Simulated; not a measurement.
C₁₁H₁₄Zr: geometry relaxation (part 2 of 2)

C₁₁H₁₄Zr; RKS r2SCAN-D4/def2-SVP. The geometry: GFN2-xTB start.

## Trajectory as extended XYZ (Å, eV, eV/Å), 4 of the 28 frames kept, from step=1 to step=28
```
26
Properties=species:S:1:pos:R:3:forces:R:3 step=1 energy=-12902.07096
Zr    0.5157   -0.2607    0.0005   -1.4368   1.1100   0.0045
C     0.3443    0.4545    2.4452    0.0246   0.2794   0.2019
C     0.3235   -0.9494    2.5166    0.4313  -0.1769  -0.0245
C    -0.8523   -1.4056    1.8834   -0.2117  -0.1429   0.0594
C    -1.5780   -0.2777    1.4518   -0.2771   0.0318   0.3257
C    -0.8283    0.8767    1.7705   -0.1629   0.0818   0.4804
H     1.0604    1.1029    2.9361    0.2907   0.1640  -0.1217
H     1.0432   -1.5687    3.0372    0.2849  -0.1878  -0.0335
H    -1.2048   -2.4313    1.8665    0.0361  -0.2570  -0.2352
H    -2.5979   -0.2878    1.0857   -0.1077  -0.0113  -0.3911
H    -1.1759    1.9017    1.6927    0.0513   0.2290  -0.2932
C     0.5384   -0.2226   -2.5997    0.2028   0.1403  -0.0812
C    -0.1772    0.9042   -2.1420   -0.1253   0.1742  -0.4036
C    -1.3540    0.4445   -1.5097   -0.1644   0.1758  -0.3314
C    -1.3560   -0.9689   -1.5708   -0.2317  -0.1382  -0.1544
C    -0.1906   -1.3751   -2.2511    0.1197  -0.3344  -0.0206
H     1.4428   -0.2008   -3.1950    0.3655  -0.0027   0.0256
H     0.0504    1.9369   -2.3801    0.2079   0.2478   0.2100
H    -2.1841    1.0700   -1.2009   -0.0658   0.1318   0.3524
H    -2.1799   -1.6184   -1.2919   -0.0402  -0.1292   0.3108
H     0.0529   -2.3899   -2.5417    0.1749  -0.2707   0.1199
C     1.9521    1.4721   -0.0017   -0.0246   0.0182  -0.0752
H     2.5147    1.5427   -0.9468   -0.0326  -0.0088  -0.1317
H     2.7008    1.3764    0.8023   -0.0276  -0.0644   0.1811
H     1.4331    2.4343    0.1461    0.0239   0.1234   0.0134
H     1.7066   -1.5601   -0.0032    0.6950  -1.1830   0.0121
26
Properties=species:S:1:pos:R:3:forces:R:3 step=10 energy=-12902.53105
Zr    0.3398   -0.1713   -0.0054    0.0077   0.0066  -0.0182
C     0.3692    0.4943    2.4331   -0.0031   0.0067  -0.0085
C     0.3881   -0.9239    2.4112    0.0022  -0.0095   0.0109
C    -0.8517   -1.3697    1.8748   -0.0066  -0.0051  -0.0019
C    -1.6364   -0.2285    1.5731    0.0090   0.0051  -0.0106
C    -0.8762    0.9272    1.8998    0.0008  -0.0107   0.0178
H     1.1709    1.1426    2.7855    0.0044   0.0003  -0.0026
H     1.2058   -1.5648    2.7403   -0.0053   0.0055   0.0018
H    -1.1372   -2.4100    1.7109   -0.0019   0.0032  -0.0004
H    -2.6427   -0.2348    1.1523   -0.0003  -0.0009  -0.0020
H    -1.1975    1.9634    1.7804    0.0038   0.0006  -0.0003
C     0.5966   -0.2125   -2.5369   -0.0058   0.0048  -0.0015
C    -0.2206    0.9048   -2.2315   -0.0038  -0.0036   0.0100
C    -1.4272    0.4202   -1.6596    0.0046   0.0021  -0.0072
C    -1.3583   -1.0047   -1.6352   -0.0018   0.0014   0.0026
C    -0.1094   -1.3938   -2.1842    0.0134  -0.0184   0.0058
H     1.6063   -0.1734   -2.9490   -0.0076   0.0019   0.0015
H     0.0436    1.9519   -2.3809   -0.0011  -0.0011   0.0016
H    -2.2706    1.0289   -1.3296    0.0045   0.0002  -0.0009
H    -2.1342   -1.6775   -1.2672    0.0020  -0.0029  -0.0020
H     0.2510   -2.4147   -2.3039   -0.0036   0.0071  -0.0027
C     1.8838    1.4794   -0.0019    0.0333   0.0519   0.0856
H     2.3492    1.6758   -0.9829   -0.0123   0.0007   0.0256
H     2.6701    1.0495    0.6607   -0.0610   0.0380  -0.0594
H     1.6015    2.4533    0.4438    0.0362  -0.0922  -0.0498
H     1.3860   -1.7118    0.0026   -0.0077   0.0081   0.0046
26
Properties=species:S:1:pos:R:3:forces:R:3 step=19 energy=-12902.54272
Zr    0.3338   -0.1259   -0.0018    0.0181   0.0068   0.0336
C     0.4423    0.3942    2.4706   -0.0365  -0.0065  -0.0051
C     0.3067   -1.0163    2.3674   -0.0101   0.0101  -0.0057
C    -0.9705   -1.2890    1.8040   -0.0038  -0.0007  -0.0049
C    -1.6282   -0.0490    1.5772    0.0218   0.0228   0.0097
C    -0.7519    0.9927    1.9836    0.0009  -0.0220  -0.0134
H     1.3135    0.9320    2.8471   -0.0060  -0.0266  -0.0026
H     1.0456   -1.7603    2.6650   -0.0208   0.0261  -0.0103
H    -1.3722   -2.2804    1.5838    0.0121   0.0327   0.0075
H    -2.6310    0.0803    1.1656    0.0305  -0.0069   0.0148
H    -0.9551    2.0638    1.9246    0.0129  -0.0291   0.0047
C     0.6237   -0.2292   -2.5225    0.0320  -0.0038   0.0011
C    -0.2733    0.8373   -2.2659   -0.0209   0.0216  -0.0022
C    -1.4510    0.2886   -1.6932   -0.0024   0.0047  -0.0038
C    -1.2845   -1.1269   -1.6217   -0.0170  -0.0007   0.0053
C    -0.0041   -1.4460   -2.1403    0.0085  -0.0166  -0.0035
H     1.6331   -0.1317   -2.9255    0.0019  -0.0069  -0.0001
H    -0.0823    1.8947   -2.4480   -0.0023  -0.0061  -0.0026
H    -2.3404    0.8477   -1.3989    0.0049  -0.0025   0.0008
H    -2.0199   -1.8377   -1.2422    0.0031  -0.0112   0.0004
H     0.4264   -2.4430   -2.2247   -0.0004   0.0080   0.0016
C     1.7726    1.6007   -0.0219    0.0542   0.0751   0.0739
H     2.0971    1.9928   -1.0017   -0.0113  -0.0213   0.0964
H     2.6077    0.9547    0.3652   -0.0932   0.0786  -0.0590
H     1.6802    2.4446    0.6885    0.0294  -0.1341  -0.1236
H     1.4815   -1.5888    0.0657   -0.0055   0.0081  -0.0132
26
Properties=species:S:1:pos:R:3:forces:R:3 step=28 energy=-12902.55979
Zr    0.3204   -0.0919    0.0125   -0.0002  -0.0011   0.0074
C     0.5114    0.2396    2.5144   -0.0149  -0.0162  -0.0212
C     0.1481   -1.1212    2.3183   -0.0105   0.0252   0.0118
C    -1.1501   -1.1428    1.7437   -0.0019   0.0243  -0.0095
C    -1.5939    0.2055    1.5996    0.0292  -0.0120   0.0075
C    -0.5669    1.0574    2.0851   -0.0094  -0.0188   0.0064
H     1.4631    0.5958    2.9128   -0.0081  -0.0075  -0.0064
H     0.7568   -1.9904    2.5639   -0.0102   0.0136  -0.0015
H    -1.7158   -2.0362    1.4740    0.0122   0.0147   0.0042
H    -2.5636    0.5247    1.2145    0.0166  -0.0064   0.0049
H    -0.5915    2.1475    2.1032   -0.0005  -0.0164   0.0018
C     0.6621   -0.1937   -2.4946   -0.0048  -0.0080  -0.0046
C    -0.3619    0.7630   -2.2738   -0.0129  -0.0067   0.0198
C    -1.4775    0.0865   -1.7133    0.0155  -0.0046  -0.0134
C    -1.1459   -1.2982   -1.6142    0.0049   0.0077  -0.0037
C     0.1738   -1.4718   -2.1056   -0.0032   0.0174   0.0032
H     1.6603    0.0157   -2.8838   -0.0128  -0.0019   0.0021
H    -0.2955    1.8325   -2.4735    0.0020  -0.0086   0.0032
H    -2.4332    0.5393   -1.4456    0.0106  -0.0062  -0.0040
H    -1.7998   -2.0873   -1.2401    0.0087   0.0035  -0.0037
H     0.7188   -2.4126   -2.1692   -0.0063   0.0099   0.0010
C     1.6549    1.7014   -0.0673   -0.0132  -0.0142  -0.0187
H     1.8230    2.2596   -1.0006   -0.0005   0.0030  -0.0005
H     2.5094    0.9733    0.0198    0.0089  -0.0062   0.0058
H     1.7491    2.3897    0.7856    0.0046   0.0124   0.0061
H     1.5446   -1.4852    0.1342   -0.0038   0.0032   0.0019
```

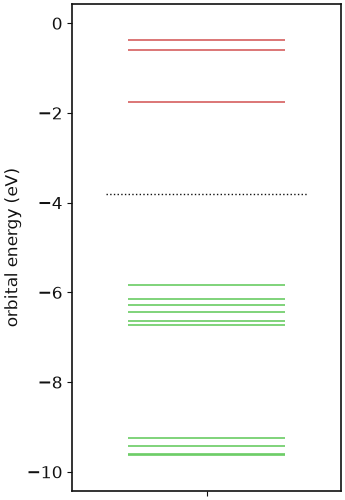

Figure 1. Orbital energies near the frontier; the dotted line parts filled from empty levels, and levels within 0.02 eV of each other stand side by side. Highest filled −5.84 eV, lowest empty −1.75 eV, 4.09 eV apart.

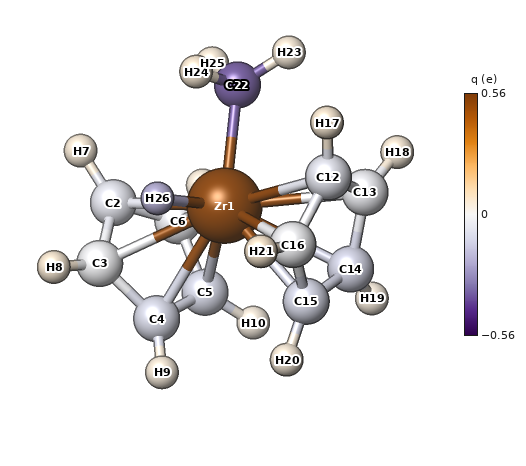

Figure 2. Mulliken charges, as the colour of each atom (ball-and-stick view, seen at a tilt; atoms are numbered from 1 in the order of the input; Mulliken charges depend strongly on the basis). By element: Zr +0.54, C −0.38 to −0.02 and H −0.22 to +0.06 e.

This output came from the following input.

## Input
```yaml
crystal:
  periodic: [false, false, false]
  atoms:
    - {symbol: Zr, position_ang: [0.515730, -0.260690, 0.000480]}
    - {symbol: C, position_ang: [0.344270, 0.454480, 2.445210]}
    - {symbol: C, position_ang: [0.323520, -0.949430, 2.516600]}
    - {symbol: C, position_ang: [-0.852270, -1.405570, 1.883380]}
    - {symbol: C, position_ang: [-1.577980, -0.277750, 1.451790]}
    - {symbol: C, position_ang: [-0.828260, 0.876730, 1.770520]}
    - {symbol: H, position_ang: [1.060370, 1.102890, 2.936120]}
    - {symbol: H, position_ang: [1.043170, -1.568660, 3.037230]}
    - {symbol: H, position_ang: [-1.204760, -2.431280, 1.866540]}
    - {symbol: H, position_ang: [-2.597880, -0.287810, 1.085690]}
    - {symbol: H, position_ang: [-1.175880, 1.901690, 1.692710]}
    - {symbol: C, position_ang: [0.538410, -0.222560, -2.599740]}
    - {symbol: C, position_ang: [-0.177200, 0.904210, -2.142050]}
    - {symbol: C, position_ang: [-1.354030, 0.444450, -1.509670]}
    - {symbol: C, position_ang: [-1.355990, -0.968900, -1.570780]}
    - {symbol: C, position_ang: [-0.190610, -1.375060, -2.251050]}
    - {symbol: H, position_ang: [1.442770, -0.200760, -3.194990]}
    - {symbol: H, position_ang: [0.050380, 1.936870, -2.380050]}
    - {symbol: H, position_ang: [-2.184120, 1.070040, -1.200880]}
    - {symbol: H, position_ang: [-2.179850, -1.618440, -1.291950]}
    - {symbol: H, position_ang: [0.052950, -2.389940, -2.541740]}
    - {symbol: C, position_ang: [1.952120, 1.472130, -0.001730]}
    - {symbol: H, position_ang: [2.514670, 1.542670, -0.946760]}
    - {symbol: H, position_ang: [2.700760, 1.376450, 0.802260]}
    - {symbol: H, position_ang: [1.433070, 2.434330, 0.146100]}
    - {symbol: H, position_ang: [1.706640, -1.560110, -0.003240]}
basis:
  gaussian: {orbitals: def2-SVP}
hamiltonian: {xc: r2scan, dispersion: d4}
scf: {lower_state_search: "off"}
output: {orbitals: {seedname: orbitals}}
relax: {f_tol: 0.03, max_steps: 70}
```

Launched with:
```bash
dft run in.yaml --threads 4 --pin off --events-out ev --progress --plain --max-ram 6963MiB
```

## Results in brief

```csv
quantity,value
outcome,converged
total energy,−12902.5598 eV
mean-field energy,−12902.3261 eV
dispersion energy,−0.2337 eV
HOMO,−5.84 eV
LUMO,−1.75 eV
largest force (length of the vector) at the end,0.032 eV/Å
dipole moment,1.51 D
hardware,"4 threads of Arm Neoverse V2, 23 GiB of memory available, shared host"
wall time,4.2 min (CPU time 16 min)
peak memory,0.52 GiB
```
